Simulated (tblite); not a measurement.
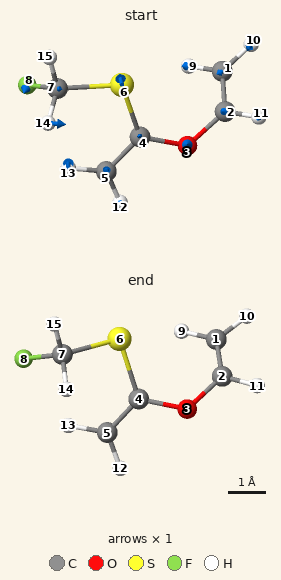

The structure of C5H7FOS before (top) and after (bottom) a relaxation, at one scale. The blue arrows give the displacements, at their true length.

The picture is a ball-and-stick view, seen at a tilt.

Method: GFN2-xTB geometry optimisation, gas phase (tblite 0.8.0). 

### Summarise the run.

The largest move after the best rigid fit is that of H13, 0.62 Å. By element the largest moves are H 0.62 Å, O 0.57 Å, S 0.54 Å, F 0.35 Å, C 0.22 Å. Some distances before and after: C7–H15 1.135 → 1.092 Å, C4–S6 1.774 → 1.800 Å, C7–H14 1.114 → 1.092 Å, S6–C7 1.793 → 1.814 Å. Among the angles between lasting bonds that change: O3–C2–H11 121.4° → 109.6°, O3–C4–S6 124.5° → 115.1°, C4–S6–C7 109.7° → 100.5°. Groups turn about C2–O3 by about 45°, C4–S6 by about 40°, O3–C4 by about 35°. After 93 geometry steps the energy has fallen by 0.547 eV.
